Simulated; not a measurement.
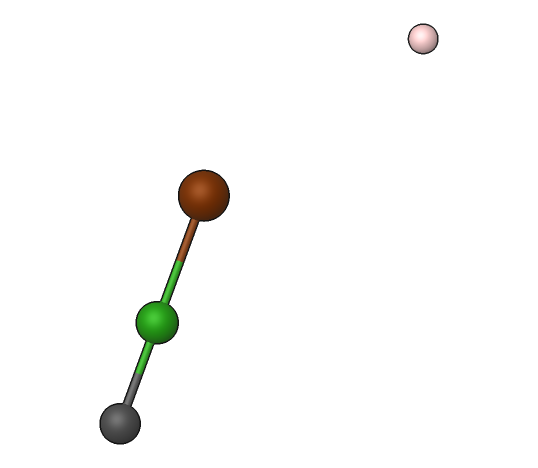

Source: calculation with the program.

A ball-and-stick model of a molecule. Every bond is drawn as one stick, whatever its order. Colours: carbon dark grey, boron green, bromine brown, hydrogen pink.

State: neutral, doublet.

Description:

The species is CHBBr. Judged by distances it falls into 2 fragments: CBBr, H. It is an open-shell species. All atoms lie on one plane. Coordination: 1 B linear.

Cost: the PBE0-D4/def2-TZVP run behind this (4 atoms in its input) needed 52 s (wall time) on 2 threads of AMD EPYC 9R45. The host was shared, and the program was a development build.
